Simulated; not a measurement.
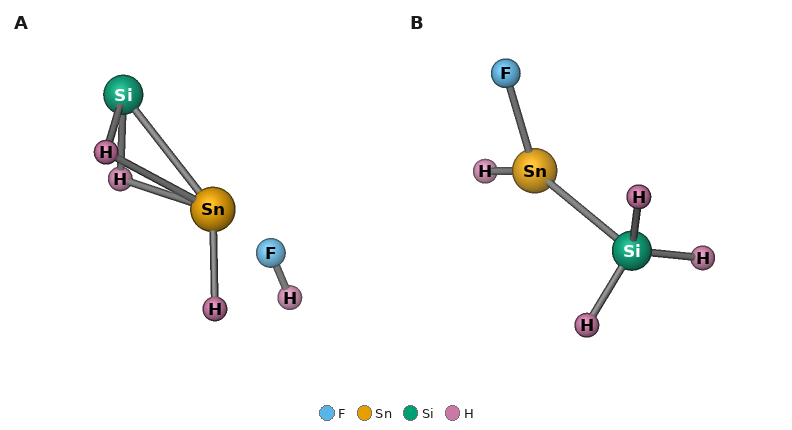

2 stationary structures of one formula. State: charge +1, singlet. Geometries: PBE0-D4/def2-TZVP. Electronic energies: RHF-CCSD(T) (frozen core)/def2-TZVPP, without zero-point energy. No frequency run is at hand to confirm each as a minimum. Each is one conformer, not always the lowest.

### Rank them by energy, lowest first.

B is lowest (Cs); A lies 117.6 kJ/mol above it (C1).

Give E(B) − E(A) in kJ/mol at these levels too: B3LYP-D4/def2-TZVPP; PBE-D4/def2-TZVPP; ωB97M-V/def2-TZVPP; RHF-CCSD(T) (frozen core)/def2-TZVPP; r2SCAN-D4/def2-TZVPP; PBE0-D4/def2-TZVP; PBE0-D4/def2-TZVPP.

```csv
level,E(B) − E(A) (kJ/mol)
B3LYP-D4/def2-TZVPP,−120.1
PBE-D4/def2-TZVPP,−102.8
ωB97M-V/def2-TZVPP,−118.4
RHF-CCSD(T) (frozen core)/def2-TZVPP,−117.6
r2SCAN-D4/def2-TZVPP,−124.7
PBE0-D4/def2-TZVP,−121.5
PBE0-D4/def2-TZVPP,−116.7
```

Timing: 14 timed runs behind this (inputs of 7 atoms) took 2 to 66 s of wall time each (median 4.3 s), on 2 threads of Arm Neoverse V1. The hosts were shared, and the program was a development build.
